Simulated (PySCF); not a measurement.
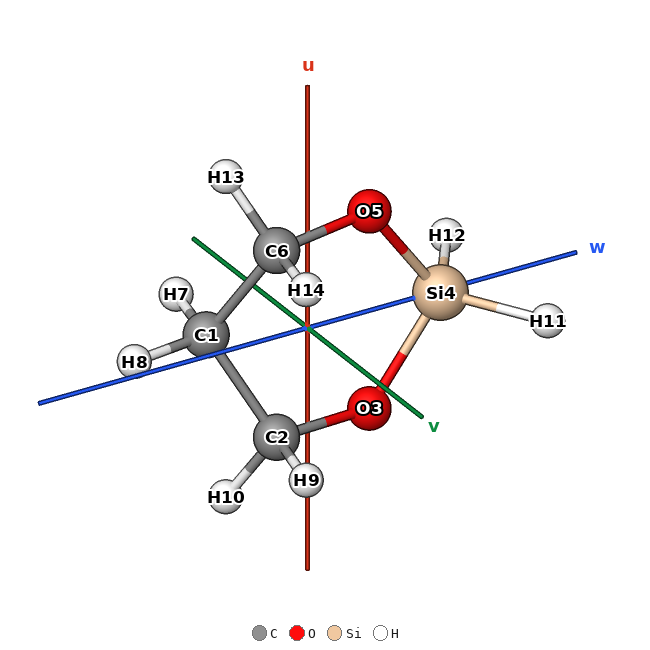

The lines u, v and w are the principal axes of the static dipole polarisability. Computed geometry: GFN2-xTB optimisation. No frequency run is at hand to confirm it as a minimum. Computed with PBE0/def2-SVPD (PySCF 2.14.0).

Along which axis is the molecule most polarisable, and along which least?

Answer. Most along w (nearly parallel to the O5–C6 bond), least along v.

Give the three principal values.

Answer. u 61.6, v 58.5, w 70.6 bohr³; mean 63.6, anisotropy 10.9 bohr³.

The geometry is semi-empirical. Around Si such bond lengths and angles can be off by a tenth of an ångström or more and by several degrees, and values that hang on the shape move with them.

The TDDFT PBE0/def2-SVPD run behind this (14 atoms in its input) took 22 s of wall time on one thread of Arm Neoverse V2, with a peak memory of 0.79 GiB. The host was shared with other jobs.
